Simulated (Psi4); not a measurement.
## Run report: PH₂O₂ (charge −1), field calculation

System: PH₂O₂, charge −1.
Method: HF/heavy-aug-cc-pVTZ, RHF, in an applied electric field (Psi4 1.11).

The geometry comes from this level: GFN2-xTB.

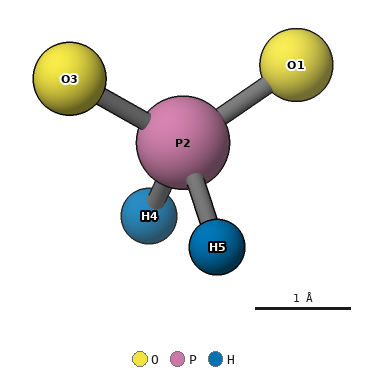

*The structure as given in the input (ball-and-stick view, seen at a tilt; atoms are numbered from 1 in the order of the input).*

## Summary

```csv
quantity,value
outcome,converged
total energy,−491.768802 hartree
basis functions,170
HOMO,−5.59 eV
LUMO,3.95 eV
hardware,"1 thread of AMD EPYC (Zen 3), 24 GiB of memory available, shared host"
wall time,3.9 s
peak memory,0.38 GiB
```

## The input (job.dat)
```
memory 1.6 GB

molecule mol {
  -1 1
  O     -0.569750     0.418060     1.344900
  P      0.023990    -0.029410     0.067110
  O      1.087130    -1.056140     0.105400
  H     -0.993470    -0.417790    -0.831230
  H      0.452100     1.085290    -0.686190
  units angstrom
  symmetry c1
  no_reorient
  no_com
}

set reference rhf
set perturb_h true
set perturb_with dipole
set perturb_dipole [-0.0, -0.0, -0.01]

result, w = energy("scf/heavy-aug-cc-pVTZ", return_wfn=True)
```

Command:
```bash
psi4 -i job.dat -o job.out -n 1
```

## Output
```
Psi4 1.11 release

   => Loading Basis Set <=

    Name: HEAVY-AUG-CC-PVTZ
    Role: ORBITAL
    Keyword: BASIS

         ---------------------------------------------------------
                                   SCF
                              RHF Reference
                        1 Threads,   1525 MiB Core
         ---------------------------------------------------------

  ==> Geometry <==

    Molecular point group: c1
    Full point group: C1

    Geometry (in Angstrom), charge = -1, multiplicity = 1:

       Center              X                  Y                   Z               Mass
    ------------   -----------------  -----------------  -----------------  -----------------
         O           -0.569750000000     0.418060000000     1.344900000000    15.994914619570
         P            0.023990000000    -0.029410000000     0.067110000000    30.973761998420
         O            1.087130000000    -1.056140000000     0.105400000000    15.994914619570
         H           -0.993470000000    -0.417790000000    -0.831230000000     1.007825032230
         H            0.452100000000     1.085290000000    -0.686190000000     1.007825032230

  Running in c1 symmetry.

  Rotational constants: A =      0.64497  B =      0.31320  C =      0.22311 [cm^-1]
  Rotational constants: A =  19335.61217  B =   9389.35422  C =   6688.64637 [MHz]
  Nuclear repulsion =  117.669676566496520

  Charge       = -1
  Multiplicity = 1
  Electrons    = 34
  Nalpha       = 17
  Nbeta        = 17

  ==> Algorithm <==

  SCF Algorithm Type is DF.
  DIIS enabled.
  MOM disabled.
  Fractional occupation disabled.
  Guess Type is SAD.
  Energy threshold   = 1.00e-06
  Density threshold  = 1.00e-06
  Integral threshold = 1.00e-12

  ==> Primary Basis <==

  Basis Set: HEAVY-AUG-CC-PVTZ
    Blend: HEAVY-AUG-CC-PVTZ
    Number of shells: 56
    Number of basis functions: 170
    Number of Cartesian functions: 199
    Spherical Harmonics?: true
    Max angular momentum: 3

   => Loading Basis Set <=

    Name: (HEAVY-AUG-CC-PVTZ AUX)
    Role: JKFIT
    Keyword: DF_BASIS_SCF

  ==> Integral Setup <==

  DFHelper Memory: AOs need 0.096 GiB; user supplied 1.118 GiB.
  SCF_SUBTYPE=INCORE selected. In-core MEM_DF algorithm will be used.
  Using in-core AOs.

  ==> MemDFJK: Density-Fitted J/K Matrices <==

    J tasked:                   Yes
    K tasked:                   Yes
    wK tasked:                   No
    Memory [MiB]:              1144
    Algorithm:                 Core
    Schwarz Cutoff:           1E-12
    Mask sparsity (%):       0.0000
    Fitting Condition:        1E-10

   => Auxiliary Basis Set <=

  Basis Set: (HEAVY-AUG-CC-PVTZ AUX)
    Blend: HEAVY-AUG-CC-PVTZ-JKFIT
    Number of shells: 122
    Number of basis functions: 414
    Number of Cartesian functions: 512
    Spherical Harmonics?: true
    Max angular momentum: 4

  Perturbing V by -0.010000 mu(z).
  Minimum eigenvalue in the overlap matrix is 3.1157784516E-04.
  Reciprocal condition number of the overlap matrix is 4.1550740841E-05.
    Using symmetric orthogonalization.

  ==> Pre-Iterations <==

  SCF Guess: Superposition of Atomic Densities via on-the-fly atomic UHF (no occupation information).

   -------------------------
    Irrep   Nso     Nmo
   -------------------------
     A        170     170
   -------------------------
    Total     170     170
   -------------------------

  ==> Iterations <==

                           Total Energy        Delta E     RMS |[F,P]|

   @DF-RHF iter SAD:  -491.15071731791949   -4.91151e+02   0.00000e+00
   @DF-RHF iter   1:  -491.53940221262957   -3.88685e-01   4.38884e-03 ADIIS/DIIS
   @DF-RHF iter   2:  -491.63862373390225   -9.92215e-02   3.60915e-03 ADIIS/DIIS
   @DF-RHF iter   3:  -491.76761542182305   -1.28992e-01   2.16653e-04 ADIIS/DIIS
   @DF-RHF iter   4:  -491.76873368791075   -1.11827e-03   4.68853e-05 DIIS
   @DF-RHF iter   5:  -491.76879491777851   -6.12299e-05   1.38408e-05 DIIS
   @DF-RHF iter   6:  -491.76880111918388   -6.20141e-06   5.21014e-06 DIIS
   @DF-RHF iter   7:  -491.76880216960024   -1.05042e-06   2.64600e-06 DIIS
   @DF-RHF iter   8:  -491.76880235123696   -1.81637e-07   8.66679e-07 DIIS
  Energy and wave function converged.

  ==> Post-Iterations <==

    Orbital Energies [Eh]
    ---------------------

    Doubly Occupied:

       1A    -79.802774     2A    -20.283453     3A    -20.272965
       4A     -7.330330     5A     -5.228105     6A     -5.226948
       7A     -5.226586     8A     -1.105671     9A     -1.038786
      10A     -0.575146    11A     -0.402015    12A     -0.379576
      13A     -0.338750    14A     -0.245449    15A     -0.238826
      16A     -0.216410    17A     -0.205535

    Virtual:

      18A      0.144995    19A      0.186556    20A      0.191629
      21A      0.241523    22A      0.315544    23A      0.342816
      24A      0.353101    25A      0.355301    26A      0.376614
      27A      0.384496    28A      0.390978    29A      0.415417
      30A      0.423182    31A      0.426353    32A      0.475271
      33A      0.482465    34A      0.489757    35A      0.538883
      36A      0.548554    37A      0.581076    38A      0.615917
      39A      0.629241    40A      0.742236    41A      0.745699
      42A      0.774727    43A      0.819153    44A      0.827433
      45A      0.836776    46A      0.849149    47A      0.901263
      48A      0.924283    49A      0.930869    50A      0.948858
      51A      0.994074    52A      1.030412    53A      1.046879
      54A      1.064128    55A      1.075962    56A      1.094910
      57A      1.099727    58A      1.132647    59A      1.137228
      60A      1.167405    61A      1.191920    62A      1.202312
      63A      1.206217    64A      1.296559    65A      1.307406
      66A      1.390709    67A      1.476043    68A      1.543251
      69A      1.548429    70A      1.571790    71A      1.578128
      72A      1.613751    73A      1.625717    74A      1.647414
      75A      1.683796    76A      1.708005    77A      1.732617
      78A      1.843871    79A      1.986572    80A      2.014250
      81A      2.029836    82A      2.046748    83A      2.079521
      84A      2.120359    85A      2.122859    86A      2.165957
      87A      2.182601    88A      2.201467    89A      2.238936
      90A      2.321061    91A      2.344449    92A      2.447820
      93A      2.450094    94A      2.473578    95A      2.479160
      96A      2.518415    97A      2.567271    98A      2.620287
      99A      2.636322   100A      2.661269   101A      2.677352
     102A      2.747304   103A      2.761270   104A      2.765457
     105A      2.796999   106A      2.859295   107A      2.865162
     108A      2.953430   109A      3.028703   110A      3.060293
     111A      3.167799   112A      3.255287   113A      3.302357
     114A      3.391643   115A      3.397937   116A      3.552869
     117A      3.579357   118A      3.678945   119A      3.705601
     120A      3.907491   121A      3.948121   122A      4.059332
     123A      4.074995   124A      4.125757   125A      4.205034
     126A      4.272950   127A      4.387052   128A      4.416236
     129A      4.442175   130A      4.556354   131A      4.599392
     132A      4.744100   133A      4.752236   134A      4.757735
     135A      4.817287   136A      4.927359   137A      4.960697
     138A      4.993064   139A      5.120205   140A      5.188000
     141A      5.502316   142A      5.660639   143A      5.877277
     144A      6.854738   145A      6.862507   146A      6.875152
     147A      6.903488   148A      6.939520   149A      6.963809
     150A      7.004551   151A      7.042194   152A      7.064718
     153A      7.072711   154A      7.092050   155A      7.093649
     156A      7.170333   157A      7.217392   158A      7.412179
     159A      7.415149   160A      7.427610   161A      7.477311
     162A      7.627389   163A      7.652467   164A      7.756055
     165A      7.758916   166A      7.859277   167A      7.871153
     168A      8.620228   169A     12.045182   170A     12.354295

    Final Occupation by Irrep:
              A
    DOCC [    17 ]
    NA   [    17 ]
    NB   [    17 ]

  @DF-RHF Final Energy:  -491.76880235123696

   => Energetics <=

    Nuclear Repulsion Energy =            117.6696765664965199
    One-Electron Energy =                -922.6420972646200198
    Two-Electron Energy =                 313.2036183468865715
    Total Energy =                       -491.7688023512369568

Computation Completed

Properties will be evaluated at   0.000000,   0.000000,   0.000000 [a0]

Properties computed using the SCF density matrix

 Multipole Moments:

 ------------------------------------------------------------------------------------
     Multipole            Electronic (a.u.)      Nuclear  (a.u.)        Total (a.u.)
 ------------------------------------------------------------------------------------

 L = 1.  Multiply by 2.5417464519 to convert [e a0] to [Debye]
 Dipole X            :         -8.0449742            7.4786289           -0.5663453
 Dipole Y            :          9.9152601           -9.2186321            0.6966280
 Dipole Z            :        -22.1889250           20.9601430           -1.2287820
 Magnitude           :                                                    1.5218222

 ------------------------------------------------------------------------------------

	total time  =          2 seconds =       0.03 minutes

    Psi4 run time: 0:00:02.57
```

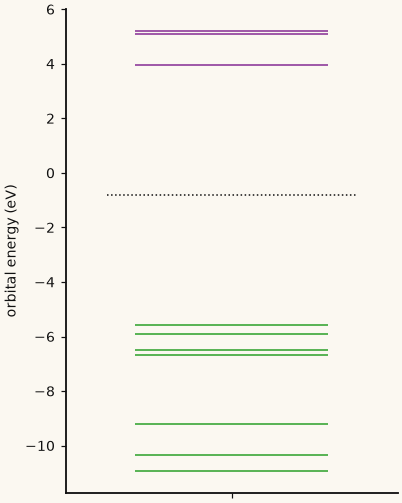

*Orbital energies near the frontier; the dotted line parts filled from empty levels, and levels within 0.02 eV of each other stand side by side.*

Highest filled −5.59 eV, lowest empty 3.95 eV, 9.54 eV apart.
